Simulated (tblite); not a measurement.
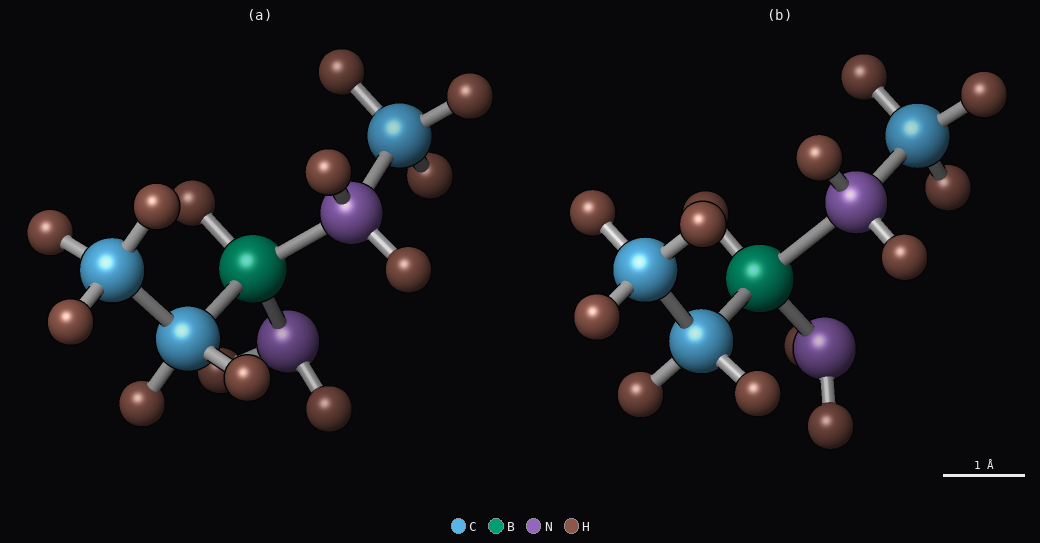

The structure of C₃H₁₃BN₂ before (left) and after (right) a relaxation, at one scale.

The picture is a ball-and-stick view, seen from a free direction.

Level of theory: GFN2-xTB geometry optimisation, gas phase (tblite). 

Question: Describe what moved and what it gained.

Answer: After 118 geometry steps the energy has fallen by 11.9 kcal/mol. The atom that moves furthest after the best rigid fit is an H atom (0.96 Å). Largest moves by element: H 0.96 Å, N 0.25 Å, C 0.25 Å, B 0.24 Å. Some distances before and after: B–N 1.551 → 1.714 Å, H–N 1.065 → 1.009 Å, H–N 1.043 → 1.007 Å, B–N 1.526 → 1.491 Å. Among the angles between lasting bonds that change: N–B–N 110.4° → 102.4°, B–N–H 108.5° → 116.0°, C–B–H 107.7° → 115.2°. Among other motions, groups turn about B–C by about 25°. Cost: 0.97 s on 1 thread of Arm Neoverse N1 (shared host).
